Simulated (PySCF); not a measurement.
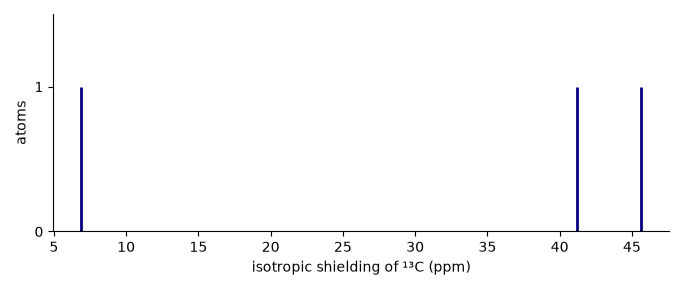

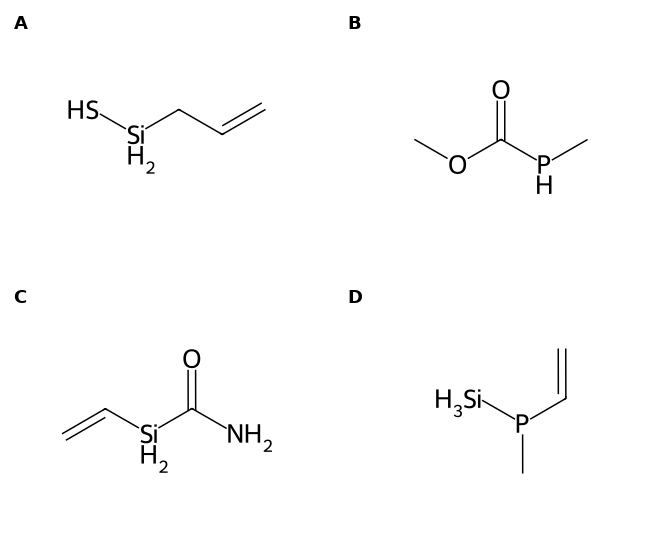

The sticks are computed shieldings of one of the molecules, for one fixed geometry (GFN2-xTB) with near-equal lines merged to their mean. Low shielding means a high chemical shift. Method: GIAO PBE0/pcSseg-1 NMR shielding, non-relativistic, gas phase (PySCF 2.14.0).

Question: Match the spectrum to a structure.

Answer: C, `C=C[SiH2]C(N)=O`. Its 3 C atoms give lines at 6.9, 41.2, 45.6 ppm.

The geometry is semi-empirical. Around P, Si such bond lengths and angles can be off by a tenth of an ångström or more and by several degrees, and values that hang on the shape move with them.

Timing: 4 timed runs behind this (PBE0/pcSseg-1 NMR shielding; inputs of 13 to 14 atoms) took 16 to 23 s of wall time each, on one thread of Arm Neoverse V1 (where recorded). Some hosts were shared with other jobs.
